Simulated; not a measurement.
# SnO2 monolayer (2H): from the cell to its phonons

Wanted: phonon frequencies of SnO2 monolayer (2H) and what follows from them.

Calculated with an electronic-structure code; DFT PBE, scalar-relativistic, plane waves, PAW.

### Step 1. Starting point

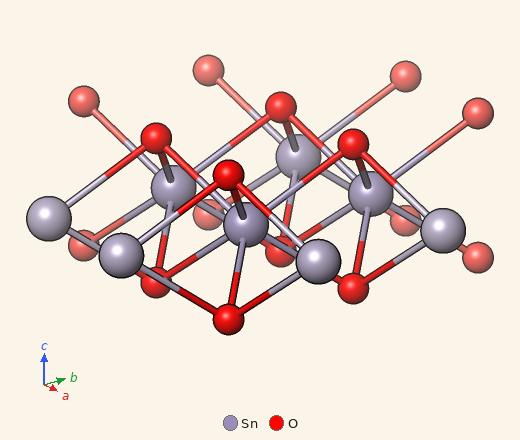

Start, viewed slightly off an axis; tin purple, oxygen red. 2×2×1 cells are drawn. Some periodic images of atoms are drawn too.

The cell holds 3 atoms: 1 Sn and 2 O. Its edges and angles: a = 3.320 Å, b = 3.320 Å, c = 20.000 Å, α = 90.0°, β = 90.0°, γ = 120.0°. Vacuum lies along c.

As a file:

```cif
data_structure
_symmetry_space_group_name_H-M 'P 1'
_symmetry_Int_Tables_number 1
_cell_length_a 3.3200
_cell_length_b 3.3200
_cell_length_c 20.0000
_cell_angle_alpha 90.000
_cell_angle_beta 90.000
_cell_angle_gamma 120.000
_cell_volume 190.91
loop_
_atom_site_label
_atom_site_type_symbol
_atom_site_fract_x
_atom_site_fract_y
_atom_site_fract_z
_atom_site_occupancy
Sn1 Sn 0.33333 0.66667 0.50000 1
O2 O 0.66667 0.33333 0.56125 1
O3 O 0.66667 0.33333 0.43875 1
```

### Step 2. Relaxation, k-mesh 15×15×1, smearing width 0.1 eV

The cell and atoms are relaxed, since residual forces and stress would shift the frequencies.

The program solves this slab on a cell height of its own, 28.7 Å, in place of the one typed.

File input.yaml:

```yaml
crystal:
  lattice:
    - [3.32, 0.0, 0.0]
    - [-1.66, 2.8752, 0.0]
    - [0.0, 0.0, 20.0]
  atoms:
    - { symbol: Sn, position: [0.333333, 0.666667, 0.5] }
    - { symbol: O, position: [0.666667, 0.333333, 0.56125] }
    - { symbol: O, position: [0.666667, 0.333333, 0.43875] }
  periodic: [true, true, false]
kpoints:
  mp_grid: { grid: [15, 15, 1] }
hamiltonian:
  xc: pbe
scf:
  occupations: { method: gaussian, width: 0.1 }
output:
  forces: true
  stress: true
  eigenvalues: true
  write_density: true
  write_potential: true
  elf: true
  volumetric_format: npy
relax:
  adjacent_minimum: "off"
  f_tol: 0.005
  max_steps: 80
  cell: { stress_2d_tol: 0.02 }
```

On the command line:

```
dft run input.yaml --threads 4 --pin off --max-ram 14336MiB --backend cpu --events-out ev --progress --plain --runs-dir out
```

Numbers of over 12 decimals in the logs are rounded to 6 here.

The program printed:

```text
Warning: crystal.periodic: the lattice vector that does not repeat stood 0.000° off the slab's normal, 20.000 Å along it as the deck builds it. The run solves the slab on a vector along the normal, 28.700 Å long, with every atom where it was (on the deck's vector they left 17.55 Å outside them, and the widest stretch free of ions among them is 1.23 Å). A fractional position that the run reports is one of the run's ce [...]
Warning: the atoms were moved onto the symmetric positions of the space group found under crystal.symmetry.tolerance 1.0e-5 (fractional; no operation is sought that the atoms, as they stand in a round, miss by more than twice it, and no atom is moved by as much as it), and the run uses the moved positions. Before a round's move an operation carried an atom to 4.43e-6 Å from where it should land, the largest such dist [...]
crystal.periodic: the lattice vector that does not repeat stood 0.000° off the slab's normal, 20.000 Å along it as the deck builds it. The run solves the slab on a vector along the normal, 28.700 Å long, with every atom where it was (on the deck's vector they left 17.55 Å outside them, and the widest stretch free of ions among them is 1.23 Å). A fractional position that the run reports is one of the run's cell, which [...]
Engine: dft, aarch64-unknown-linux-gnu
Pseudopotentials: kind: paw
Pseudopotential: Sn, paw, valence charge 14, recommended cutoff 420 eV (normal), Sn.paw
Pseudopotential: O, paw, valence charge 6, recommended cutoff 420 eV (normal), O.paw
Functional definition: PBE
  parameter kappa = 0.804
  parameter beta = 0.066725
  exchange = pbe_x(kappa = kappa, mu = beta*pi^2/3)
  correlation = pbe_c(beta = beta)
Crystal: 3 atoms, lattice volume = 273.961 Å³
Basis set: ecut = 420 eV, 5447 PW (Γ), exchange–correlation on 48×48×384 points (8 copies of the dense FFT grid, shifted against one another)
Bands: 17, of which v1, the nominal top of the filled ones, is band 13 counted from 1 (12 counted from 0)
Symmetry: 12 space group operations
Space group: P-6m2 (ITA 187), of the structure as read, at distance tolerance 6.5e-5 Å
k-points: 27 of 225 (time reversal used)
Non-local potential: Sn, projectors of the file, l = 0: 2, l = 1: 2, l = 2: 2, l = 3: 2
Non-local potential: O, projectors of the file, l = 0: 2, l = 1: 2, l = 2: 1
PAW form: soft (Blöchl's): semilocal exchange-correlation on the pseudo side does not see the compensation charge
PAW one-centre angular grid: Sn, 590 points (default); XC on 64 Gauss nodes
PAW one-centre angular grid: O, 110 points (default); XC on 64 Gauss nodes
Initial density: superposition of atomic densities (neutral atoms: chi_scale 0, normalization atom), corrected by the library's trained network
Initial wavefunctions: pseudopotential atomic-orbital guess
Functional: x = pbe(κ = 0.804, μ = 0.219515), c = pbe(β = 0.066725)
SCF iter   1: F=—  HF=-7156.634556 eV  |F-HF|=—  |Δ(HF+E_count)|=         —  Δρ=2.85e-3  dr2=2.39e-2  ethr=1.77e-3  ⟨swp⟩=10.6  Hψ=3721  notcnv=0
preconditioner: auto → LDOS  [insulator: Δε(μ)=0.128 eV  Ē_g=17.555 eV  σ=0.100 eV  W_gap=0.58  n_scr=16 (ndim 8)  ℏωp=11.4 eV  f_vac=0.812  D(μ)=1.10/eV (n_scr^D=6)  ε∞_Penn≈1.4  β→1.0]
SCF iter   2: F=—  HF=-7156.628460 eV  |F-HF|=—  |Δ(HF+E_count)|=   6.10e-3  Δρ=1.96e-3  dr2=7.58e-3  ethr=9.20e-5  ⟨swp⟩=3.6  Hψ=1301  notcnv=0
SCF iter   3: F=—  HF=-7156.627690 eV  |F-HF|=—  |Δ(HF+E_count)|=   7.71e-4  Δρ=5.89e-4  dr2=9.81e-4  ethr=2.91e-5  ⟨swp⟩=2.9  Hψ=855  notcnv=0
SCF iter   4: F=—  HF=-7156.627514 eV  |F-HF|=—  |Δ(HF+E_count)|=   1.76e-4  Δρ=1.00e-4  dr2=2.20e-5  ethr=3.77e-6  ⟨swp⟩=3.4  Hψ=871  notcnv=0
SCF iter   5: F=—  HF=-7156.627509 eV  |F-HF|=—  |Δ(HF+E_count)|=   4.93e-6  Δρ=2.22e-5  dr2=1.24e-6  ethr=8.45e-8  ⟨swp⟩=3.5  Hψ=1073  notcnv=0
SCF iter   6: F=—  HF=-7156.627511 eV  |F-HF|=—  |Δ(HF+E_count)|=   2.32e-6  Δρ=6.96e-6  dr2=1.07e-7  ethr=4.78e-9  ⟨swp⟩=3.1  Hψ=1047  notcnv=0
iter 7 did not close the SCF: its close was put off until two iterations running show no level that it waits for move by more than its bar (scf_convergence_deferred on its scf_iter line)
SCF iter   7: F=-7156.627512 eV  HF=-7156.627512 eV  |F-HF|=6.12e-8  |Δ(HF+E_count)|=   4.07e-7  Δρ=1.32e-6  dr2=4.02e-9  ethr=3.85e-10  ⟨swp⟩=21.1  Hψ=5234  notcnv=0
iter 8 did not close the SCF: its close was put off until two iterations running show no level that it waits for move by more than its bar (scf_convergence_deferred on its scf_iter line)
SCF iter   8: F=-7156.627512 eV  HF=-7156.627512 eV  |F-HF|=1.27e-8  |Δ(HF+E_count)|=   5.00e-8  Δρ=2.08e-7  dr2=5.84e-11  ethr=1.55e-11  ⟨swp⟩=10.4  Hψ=3799  notcnv=0
SCF iter   9: F=-7156.627512 eV  HF=-7156.627512 eV  |F-HF|=2.00e-11  |Δ(HF+E_count)|=   1.27e-8  Δρ=4.58e-8  dr2=5.11e-12  ethr=1.00e-12  ⟨swp⟩=9.1  Hψ=3322  notcnv=0
SCF 1 converged in 9 iterations: F = -7156.627512 eV  dr2 = 5.11e-12
  greatest PAW one-centre occupation: 0.994 electrons in one spin orbital (limit 2), on the Sn atom at site 0 (counted from 0), in its partial waves of l = 2
relax step   1: F+E_penalty+E_count = -7156.62751162 eV  Δ(F+E_penalty+E_count) = +0.000e0 eV  max|allowed force component| = 1.434e-1 eV/Å  Δτ_max = 0.0000 Å  P = -9.895 N/m  Ω = 273.961 Å³  fix = [c, alpha, beta]  reactions: c -0.000 N/m  (9 SCF iters, dr2 threshold 1.00e-7 eV, accepted)
Crystal: 3 atoms, lattice volume = 247.853 Å³
Basis set: ecut = 420 eV, 4811 PW (Γ), exchange–correlation on 48×48×384 points (8 copies of the dense FFT grid, shifted against one another)
Initial density: handed on by an earlier stage of this run
Initial wavefunctions: those handed on with the density
iter 1 solved again at ethr=1.83e-4 eV; its pass at ethr=3.10e-3 eV (dr2=4.75e-2 eV) is discarded
SCF iter   1: F=—  HF=-7156.983771 eV  |F-HF|=—  |Δ(HF+E_count)|=         —  Δρ=4.59e-3  dr2=4.78e-2  ethr=1.83e-4  ⟨swp⟩=2.4  Hψ=4068  notcnv=0
preconditioner: auto → none  [insulator: Δε(μ)=0.778 eV  Ē_g=18.185 eV  σ=0.100 eV  W_gap=1.00  n_scr=16 (ndim 8)  ℏωp=12.0 eV  f_vac=0.806  D(μ)=0.00/eV (n_scr^D=0)  ε∞_Penn≈1.4]
SCF iter   2: F=—  HF=-7156.978725 eV  |F-HF|=—  |Δ(HF+E_count)|=   5.05e-3  Δρ=3.48e-3  dr2=2.15e-2  ethr=1.83e-4  ⟨swp⟩=2.6  Hψ=805  notcnv=0
SCF iter   3: F=—  HF=-7156.973930 eV  |F-HF|=—  |Δ(HF+E_count)|=   4.80e-3  Δρ=1.29e-3  dr2=2.05e-3  ethr=8.25e-5  ⟨swp⟩=3.0  Hψ=918  notcnv=0
SCF iter   4: F=—  HF=-7156.973867 eV  |F-HF|=—  |Δ(HF+E_count)|=   6.27e-5  Δρ=3.07e-4  dr2=8.52e-5  ethr=7.88e-6  ⟨swp⟩=2.4  Hψ=1026  notcnv=0
[...]
SCF iter   4: F=—  HF=-7156.451773 eV  |F-HF|=—  |Δ(HF+E_count)|=   1.60e-3  Δρ=6.59e-4  dr2=2.82e-4  ethr=4.37e-5  ⟨swp⟩=3.5  Hψ=1211  notcnv=0
SCF iter   5: F=—  HF=-7156.451818 eV  |F-HF|=—  |Δ(HF+E_count)|=   4.48e-5  Δρ=2.24e-4  dr2=6.25e-5  ethr=1.09e-6  ⟨swp⟩=3.6  Hψ=1161  notcnv=0
SCF iter   6: F=—  HF=-7156.451783 eV  |F-HF|=—  |Δ(HF+E_count)|=   3.46e-5  Δρ=4.29e-5  dr2=2.69e-6  ethr=2.40e-7  ⟨swp⟩=2.7  Hψ=921  notcnv=0
SCF iter   7: F=-7156.451784 eV  HF=-7156.451784 eV  |F-HF|=1.63e-7  |Δ(HF+E_count)|=   6.56e-7  Δρ=9.31e-6  dr2=1.35e-7  ethr=1.15e-9  ⟨swp⟩=26.1  Hψ=7120  notcnv=0
SCF 3 converged in 7 iterations: F = -7156.451784 eV  dr2 = 1.35e-7
  greatest PAW one-centre occupation: 0.995 electrons in one spin orbital (limit 2), on the Sn atom at site 0 (counted from 0), in its partial waves of l = 2
relax step   3: F+E_penalty+E_count = -7156.45178381 eV  Δ(F+E_penalty+E_count) = +5.221e-1 eV  max|allowed force component| = 3.985e0 eV/Å  Δτ_max = 0.1732 Å  P = +12.371 N/m  Ω = 223.243 Å³  energy of the carried Pulay correction = +3.602e-2 eV  fix = [c, alpha, beta]  (7 SCF iters, dr2 threshold 3.00e-7 eV, rejected (line search))
[...]
relax step   4: F+E_penalty+E_count = -7157.07027293 eV  Δ(F+E_penalty+E_count) = -9.638e-2 eV  max|allowed force component| = 1.981e-1 eV/Å  Δτ_max = 0.0613 Å  P = -0.342 N/m  Ω = 240.803 Å³  energy of the carried Pulay correction = +2.274e-2 eV  fix = [c, alpha, beta]  reactions: c -0.000 N/m  (10 SCF iters, accepted)
[...]
relax step   5: F+E_penalty+E_count = -7157.07330085 eV  Δ(F+E_penalty+E_count) = -3.028e-3 eV  max|allowed force component| = 5.148e-3 eV/Å  Δτ_max = 0.0091 Å  P = +0.023 N/m  Ω = 239.697 Å³  energy of the carried Pulay correction = +2.355e-2 eV  fix = [c, alpha, beta]  reactions: c +0.000 N/m  (5 SCF iters, dr2 threshold 3.00e-7 eV, accepted)
[...]
relax step   6: F+E_penalty+E_count = -7157.07327097 eV  Δ(F+E_penalty+E_count) = +2.988e-5 eV  max|allowed force component| = 4.209e-4 eV/Å  Δτ_max = 0.0002 Å  P = +0.002 N/m  Ω = 239.741 Å³  energy of the carried Pulay correction = +2.352e-2 eV  fix = [c, alpha, beta]  reactions: c +0.000 N/m  (6 SCF iters, dr2 threshold 1.66e-9 eV, accepted)
[...]
relax step   7: F+E_penalty+E_count = -7157.06029161 eV  Δ(F+E_penalty+E_count) = +1.298e-2 eV  max|allowed force component| = 1.872e-3 eV/Å  Δτ_max = 0.0000 Å  P = -0.246 N/m  Ω = 239.741 Å³  fix = [c, alpha, beta]  reactions: c -0.000 N/m  stress off target by 2.46e-1 N/m on what of the cell is left free  SCF on the basis re-selected at this cell (its energy is not comparable with the rows above)  (8 SCF iters)
[...]
relax step   8: F+E_penalty+E_count = -7157.06090346 eV  Δ(F+E_penalty+E_count) = -6.119e-4 eV  max|allowed force component| = 1.304e-3 eV/Å  Δτ_max = 0.0005 Å  P = -0.008 N/m  Ω = 239.189 Å³  energy of the carried Pulay correction = +4.586e-4 eV  fix = [c, alpha, beta]  reactions: c -0.000 N/m  (4 SCF iters, dr2 threshold 9.77e-8 eV, accepted)
iter 1 solved again at ethr=1.04e-7 eV; its pass at ethr=3.10e-3 eV (dr2=2.72e-5 eV) is discarded
SCF iter   1: F=—  HF=-7157.060387 eV  |F-HF|=—  |Δ(HF+E_count)|=         —  Δρ=1.22e-5  dr2=8.00e-8  ethr=1.04e-7  ⟨swp⟩=7.1  Hψ=6569  notcnv=0
preconditioner: auto → none  [insulator: Δε(μ)=0.650 eV  Ē_g=18.661 eV  σ=0.100 eV  W_gap=1.00  n_scr=16 (ndim 8)  ℏωp=12.2 eV  f_vac=0.810  D(μ)=0.00/eV (n_scr^D=0)  ε∞_Penn≈1.4]
SCF iter   2: F=—  HF=-7157.060423 eV  |F-HF|=—  |Δ(HF+E_count)|=   3.60e-5  Δρ=5.18e-6  dr2=3.17e-8  ethr=3.08e-10  ⟨swp⟩=4.3  Hψ=1276  notcnv=0
SCF iter   3: F=—  HF=-7157.060423 eV  |F-HF|=—  |Δ(HF+E_count)|=   5.30e-9  Δρ=3.26e-6  dr2=1.16e-8  ethr=1.22e-10  ⟨swp⟩=3.2  Hψ=828  notcnv=0
SCF iter   4: F=—  HF=-7157.060423 eV  |F-HF|=—  |Δ(HF+E_count)|=  2.26e-10  Δρ=3.63e-7  dr2=1.38e-10  ethr=4.45e-11  ⟨swp⟩=3.1  Hψ=793  notcnv=0
SCF iter   5: F=—  HF=-7157.060423 eV  |F-HF|=—  |Δ(HF+E_count)|=  1.48e-10  Δρ=1.43e-7  dr2=1.39e-11  ethr=1.00e-12  ⟨swp⟩=3.3  Hψ=1047  notcnv=0
SCF iter   6: F=-7157.060423 eV  HF=-7157.060423 eV  |F-HF|=1.82e-11  |Δ(HF+E_count)|=  3.46e-11  Δρ=2.86e-8  dr2=7.06e-13  ethr=1.00e-12  ⟨swp⟩=15.7  Hψ=3908  notcnv=0
SCF 9 converged in 6 iterations: F = -7157.060423 eV  dr2 = 7.06e-13
relax step   9: F+E_penalty+E_count = -7157.06042349 eV  Δ(F+E_penalty+E_count) = +4.800e-4 eV  max|allowed force component| = 1.369e-3 eV/Å  Δτ_max = 0.0000 Å  P = -0.016 N/m  Ω = 239.189 Å³  fix = [c, alpha, beta]  reactions: c -0.000 N/m  stress off target by 1.56e-2 N/m on what of the cell is left free  SCF on the basis re-selected at this cell (its energy is not comparable with the rows above)  (6 SCF iters)
basis re-selected at this cell: Δ(F+E_penalty+E_count) = +4.800e-4 eV, ΔP = -0.007 N/m vs the last step (what re-selecting the basis moved, of the pressure what is left beyond the Pulay correction that the steps carried, after the strain that the cell walked since its last selection, with what the two solves' SCF thresholds leave and, on support functions, any second-order correction that the steps lacked; it is no m [...]
WARN: The output density's exchange-correlation potential varies sharply where the density is thin. Do not read a vacuum level from v_tot or v_xc, or from such a field of the output density. On a cell that repeats whose density bears no net charge and no dipole along the vacuum's axis use v_es (v_loc + v_h of the components); under efield.dipole_correction with no amplitude use v_es + v_field, which holds any externa [...]
SCF converged after 6 iterations
Free energy (F): -7157.060423 eV
Harris-Foulkes:  -7157.060423 eV  (|F-HF|=1.82e-11)
Internal energy: -7157.060423 eV  (E = F + TS)
E sigma→0 (E₀):  -7157.060423 eV
Entropy (-TS):   -0.000000 eV (-0.000 meV/atom)
Fermi energy:    -8.108753 eV
--- Per-component energies (eV) ---
  E_band       = -525.959843
  E_kinetic    = 535.424312
  E_local      = -45908.907561  (includes V_loc(G=0)·N_el)
  E_nonlocal   = 66.034199
  E_hartree    = 22750.734718
  E_xc         = -527.012835
  E_vxc        = -281.021637  (∫ρ·V_xc dr)
  E_paw        = -4460.097403  (= ΣΔE_a)
  E_vpaw       = -438.963225  (= ΣTr[D̂ρ^β])
  E_aug_tail   = 0.004664  (compensation charges beyond the density's cutoff)
  E_ewald      = 20386.759483
  E_smearing   = -0.000000  (= −TS)
  E_closure    = 0.000000  (closes the sum)
  Σ components = -7157.060423   (vs F -7157.060423, Δ=0.00e0)
--- Forces (eV/Å), atoms counted from 1 ---
  atom   1  Sn     0.00000000    -0.00000000     0.00000000
  atom   2  O      0.00000000     0.00000000    -0.00136906
  atom   3  O      0.00000000     0.00000000     0.00136906
  max |Σ_I F_I| component: 1.48e-16 eV/Å
--- 2D stress c σ (N/m, compression-positive) ---
       -0.015553       0.000000       0.000000
       -0.000000      -0.015553       0.000000
        0.000000       0.000000       0.000000
  P = ½ c Tr σ = -0.0156 N/m
--- Band table (eV; the first three rows and the last of 27) ---
  k-point 0: bands = [... 9 lower, -9.8226, -9.2632, -9.2632, -9.1246, -7.8001, -2.7639, -0.3455, -0.1090]
  k-point 1: bands = [... 9 lower, -9.8830, -9.4386, -9.2710, -9.0959, -7.5162, -2.5453, -0.2665, -0.0172]
  k-point 2: bands = [... 9 lower, -10.0509, -9.8801, -9.2928, -9.0231, -6.9327, -1.9719, -0.0548, 0.2572]
  k-point 26: bands = [... 9 lower, -11.6897, -11.4613, -10.3732, -8.4503, -3.8021, -3.6231, 1.2340, 1.9009]
--- Relaxed structure (7 steps of the walk, 6 accepted, 2 SCFs on fresh bases) ---
  F+E_penalty+E_count = -7157.06042349 eV   max|allowed force component| = 1.369e-3 eV/Å   (the final SCF, on the basis selected at the relaxed cell)
  cell:  # Å, volume = 239.1895 Å³
    - [3.102164, 0, 0.0]
    - [-1.551082, 2.686553, 0.0]
    - [0.0, 0.0, 28.700000]
  atoms:
    - { symbol: Sn, position: [0.333333, 0.666667, 0.348432] }
    - { symbol: O, position: [0.666667, 0.333333, 0.391304] }
    - { symbol: O, position: [0.666667, 0.333333, 0.305560] }
```

The job ended after 37 s (4 threads of Arm Neoverse V1, shared host; peak memory 0.58 GiB; 2.4 min of CPU time).

The steps of the relaxation:

```
step  energy less that of the first step (eV)  largest force component (eV/Å)  volume (Å³)
   1                                   0.0000                          0.1434       273.96
   2                                  -0.3464                          1.1228       247.85
   3                                   0.1757                          3.9852       223.24
   4                                  -0.4428                          0.1981       240.80
   5                                  -0.4458                          0.0051       239.70
   6                                  -0.4458                          0.0004       239.74
  7*                                  -0.4328                          0.0019       239.74
   8                                  -0.4334                          0.0013       239.19
  9*                                  -0.4329                          0.0014       239.19
```

Relaxation steps marked * repeat the geometry before them on a plane-wave basis chosen anew for their cell, so energy and pressure can jump there. Relaxation step 3 was tried and not accepted.

Forces are held to the 12 operations that the run works with; a distortion that breaks them can't arise in this run.

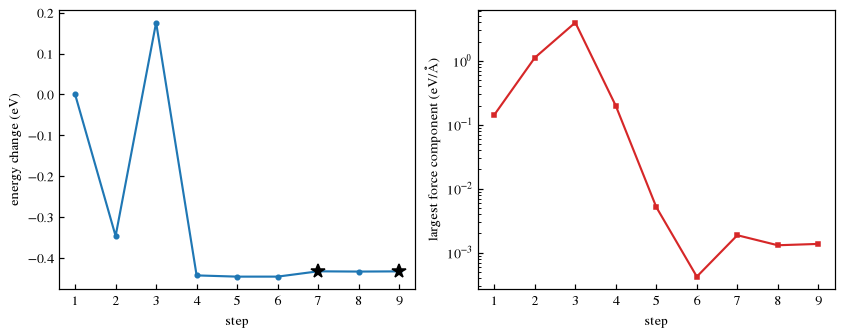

Energy and largest force along the relaxation. Stars mark steps on a basis chosen anew.

```
cell as run  before  after  change
      a (Å)   3.320  3.102  -6.6 %
      b (Å)   3.320  3.102  -6.6 %
```

Final coordinates:

```xyz
3
Lattice="3.1022 0.0000 0.0000 -1.5511 2.6866 0.0000 0.0000 0.0000 28.7000" Properties=species:S:1:pos:R:3
Sn    0.0000    1.7910   10.0000
O     1.5511    0.8955   11.2304
O     1.5511    0.8955    8.7696
```

This step gave:

* gap on the k-mesh: 0.6502 eV
* direct gap on mesh: 1.325 eV
* area per atom: 2.778 Å²

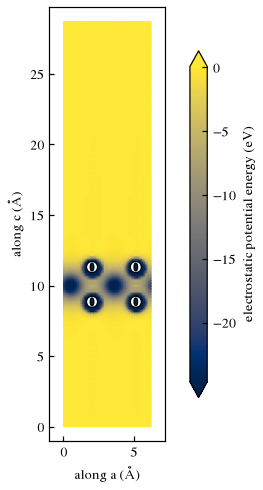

Electrostatic potential energy in the ac plane at fractional y = 0.333, with atoms of O within 0.2 Å of it. With pseudopotentials it is smooth inside the atoms' cores, unlike the true potential.

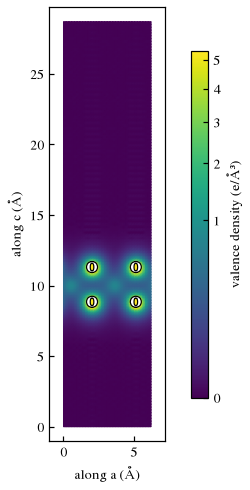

Valence density in the ac plane at fractional y = 0.333, with atoms of O within 0.2 Å of it. It is the smooth field of the valence electrons, not physical close to the nuclei. The colour scale is stretched toward low values.

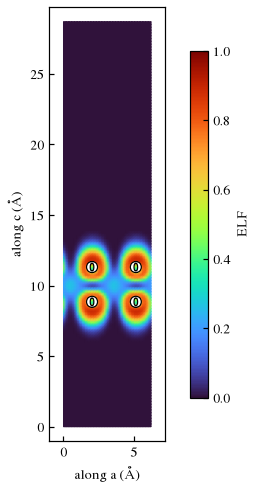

ELF in the ac plane at fractional y = 0.333, with atoms of O within 0.2 Å of it. It is the smooth field of the valence electrons, not physical close to the nuclei.

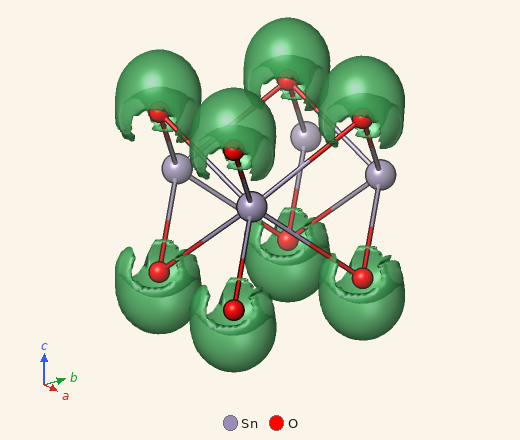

Surface of ELF = 0.81. 2×2×1 cells are drawn.

The relaxation ends with a largest force component of 0.0014 eV/Å.

### Step 3. Bringing the structure to rest, k-mesh 12×12×1, smearing width 0.02 eV

The relaxation is repeated from its end, on the mesh and smearing that suit the cell and gap now reached.

input.yaml, the sections that differ from step 2:

```yaml
crystal:
  lattice:
    - [3.1021640206, 0.0, 0.0]
    - [-1.5510820103, 2.6865528486, 0.0]
    - [0.0, 0.0, 28.7]
  atoms:
    - { symbol: Sn, position: [0.3333333333, 0.6666666667, 0.3484320557] }
    - { symbol: O, position: [0.6666666667, 0.3333333333, 0.3913037842] }
    - { symbol: O, position: [0.6666666667, 0.3333333333, 0.3055603273] }
  periodic: [true, true, false]
kpoints:
  mp_grid: { grid: [12, 12, 1] }
scf:
  occupations: { method: gaussian, width: 0.02 }
# hamiltonian, output, relax: as in step 2
```

The program printed:

```text
[...]
Crystal: 3 atoms, lattice volume = 239.189 Å³
Basis set: ecut = 420 eV, 4631 PW (Γ), exchange–correlation on 48×48×384 points (8 copies of the dense FFT grid, shifted against one another)
Bands: 17, of which v1, the nominal top of the filled ones, is band 13 counted from 1 (12 counted from 0)
Symmetry: 12 space group operations
[...]
--- Relaxed structure (1 steps of the walk, 1 accepted, 1 SCFs on fresh bases) ---
[...]
cell:  # Å, volume = 239.1895 Å³
    - [3.102164, 0.0, 0.0]
    - [-1.551082, 2.686553, 0.0]
    - [0.0, 0.0, 28.7]
  atoms:
    - { symbol: Sn, position: [0.333333, 0.666667, 0.348432] }
    - { symbol: O, position: [0.666667, 0.333333, 0.391304] }
    - { symbol: O, position: [0.666667, 0.333333, 0.305560] }
[key lines of the parts left out:]
SCF converged after 7 iterations
Free energy (F): -7157.060497 eV
Fermi energy:    -8.124920 eV
P = ½ c Tr σ = -0.0155 N/m
```

The job ended after 7 s (4 threads; peak memory 0.51 GiB).

Little changed from the start: no atom moved by 0.005 Å and no cell edge by 0.1 %.

(Part 1 of 3 ends here.)

[Logs are printed without paths, hosts, clocks, repeated set-up lines and the standing remarks that a program may print on its own settings, such as how far it seeks lower states.]

[Hosts, paths, dates, database ids (printed as entryN), source tags and the programs' standing remarks are cut or masked in the printed files.]
